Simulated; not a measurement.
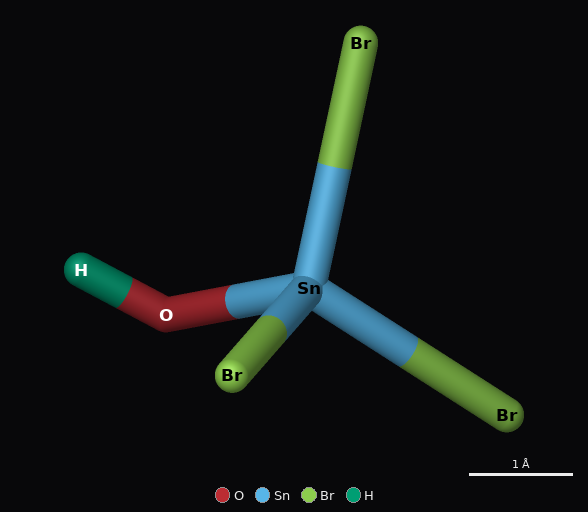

Starting geometry of the run.

Input file:

```yaml
crystal:
  periodic: [false, false, false]
  atoms:
    - {symbol: O, position_ang: [-0.595167, 0.374091, 1.451748]}
    - {symbol: Sn, position_ang: [0.241786, -0.174823, -0.207319]}
    - {symbol: Br, position_ang: [2.147687, -1.544332, 0.437884]}
    - {symbol: Br, position_ang: [-1.346234, -1.454643, -1.566364]}
    - {symbol: Br, position_ang: [0.955912, 1.795750, -1.477942]}
    - {symbol: H, position_ang: [-1.361784, 0.939857, 1.315795]}
basis:
  gaussian: {orbitals: def2-SVP}
hamiltonian: {xc: {name: PBE}, dispersion: d3bjatm}
md: {timestep: 0.5 fs, n_steps: 50, ensemble: nve, temperature: 1000, initial_velocities: maxwell_boltzmann, seed: 498}
```

Command:

```sh
dft run in.yaml --threads 4 --pin off --events-out ev --progress --plain --max-ram 11315MiB
```

What the program printed (its end):

```
mean field -217976.79425274 eV, -8010.4994388104 hartree, gradient 6.1e-5 eV, S^2 0.000000; 1 other end points of the search recorded, 0 dependent functions left out
the calculation of the forces begins
reference -217976.79429023 eV, -8010.4994401882 hartree; 68, 68 occupied and 73, 73 virtual orbitals, 1527 factors
md step    50: t =    25.00 fs  T =   676.5 K  F+E_penalty+E_count = -217977.01790094 eV  E_kin = 0.349775 eV  conserved = -217976.66812605 eV  (29 SCF iters)
Total energy: -217977.01793843 eV, -8010.5076591081 hartree
Atom 0 at    -0.737155     0.598675     1.429581 Å, force     1.033586     0.453967    -1.295371 eV/Å
Atom 1 at     0.277463    -0.174648    -0.183975 Å, force    -1.102680    -0.986210     0.979672 eV/Å
Atom 2 at     2.185450    -1.601759     0.446390 Å, force     0.242243    -0.134313     0.096084 eV/Å
Atom 3 at    -1.337077    -1.424337    -1.606718 Å, force    -0.040621    -0.158596    -0.011174 eV/Å
Atom 4 at     0.873359     1.770350    -1.473847 Å, force     0.481310     1.097971    -0.649048 eV/Å
Atom 5 at    -0.485076     1.517973     1.118346 Å, force    -0.613839    -0.272819     0.879838 eV/Å
Dipole moment:     0.186083     0.200348    -0.082343 e Å
```

The run converged.

Cost: the calculation behind this (6 atoms in its input) took 89 s (wall time) on 4 threads of Arm Neoverse V1. The host was shared, and the program was a development build.
